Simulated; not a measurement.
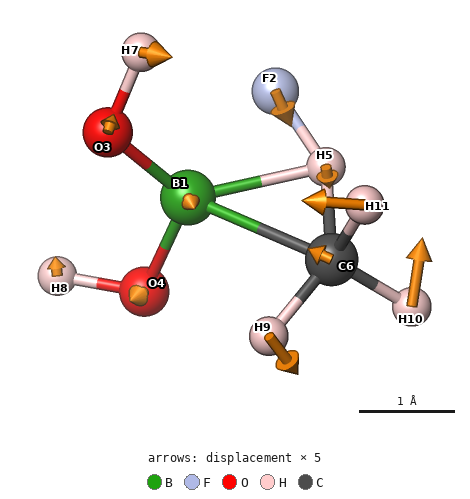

This is a saddle-point search of CH6BFO2 (coarse preliminary run). The starting structure is drawn; orange arrows show the displacements, magnified 5 times. The two geometries are superimposed by the best rigid fit.

A ball-and-stick model, seen at a tilt.

The reaction that was planned forms B1–C6, F2–H5 and breaks B1–F2, H5–C6 (atoms numbered from 1 in input order).

These are results of RKS PBE0-D4/def2-SVP, not measurements.

Input file:
```yaml
crystal:
  periodic: [false, false, false]
  atoms:
    - {symbol: B, position_ang: [-0.319298, 0.083284, -0.520313]}
    - {symbol: F, position_ang: [1.025867, -0.572616, -1.302622]}
    - {symbol: O, position_ang: [-0.390866, 1.415000, -0.828617]}
    - {symbol: O, position_ang: [-1.404770, -0.733840, -0.651015]}
    - {symbol: H, position_ang: [0.945463, -0.589762, -0.100082]}
    - {symbol: C, position_ang: [0.425159, -0.249875, 1.149228]}
    - {symbol: H, position_ang: [0.464778, 1.821976, -0.987341]}
    - {symbol: H, position_ang: [-1.984627, -0.418395, -1.351242]}
    - {symbol: H, position_ang: [-0.569997, 0.006025, 1.537345]}
    - {symbol: H, position_ang: [0.655781, -1.251089, 1.545478]}
    - {symbol: H, position_ang: [1.152511, 0.489192, 1.509281]}
basis:
  gaussian: {orbitals: def2-SVP}
hamiltonian: {xc: pbe0, dispersion: d4}
saddle:
  f_tol: 0.04
  max_steps: 70
  order_check: false
  mode_guess:
    - [-0.3959, 0.2091, 1.3618]
    - [0.7299, -0.4026, 0.5344]
    - [0.0000, 0.0000, 0.0000]
    - [0.0000, 0.0000, 0.0000]
    - [0.4396, -0.2294, -1.8930]
    - [-0.7735, 0.4229, -0.0032]
    - [0.0000, 0.0000, 0.0000]
    - [0.0000, 0.0000, 0.0000]
    - [0.0000, 0.0000, 0.0000]
    - [0.0000, 0.0000, 0.0000]
    - [0.0000, 0.0000, 0.0000]
```

Question: What happened in the run?

Answer: The search converged after 13 steps with a largest force component of 0.012 eV/Å and a curvature of −12.84 eV/Å² along the mode that it followed. H10 moves most after the best rigid fit: 0.15 Å. By element the largest moves are H 0.15 Å, F 0.09 Å, O 0.06 Å, C 0.06 Å, B 0.04 Å. Near-neighbour distances that change, for instance: B1–C6 1.858 → 1.770 Å, H5–C6 1.395 → 1.365 Å, F2–H5 1.205 → 1.175 Å, B1–O3 1.369 → 1.374 Å. Among the angles between lasting bonds that change: H5–C6–H10 91.3° → 83.9°, B1–C6–H9 85.0° → 89.6°, H5–C6–H11 102.2° → 106.1°. The run took of the order of 3 core-minutes on a shared host.
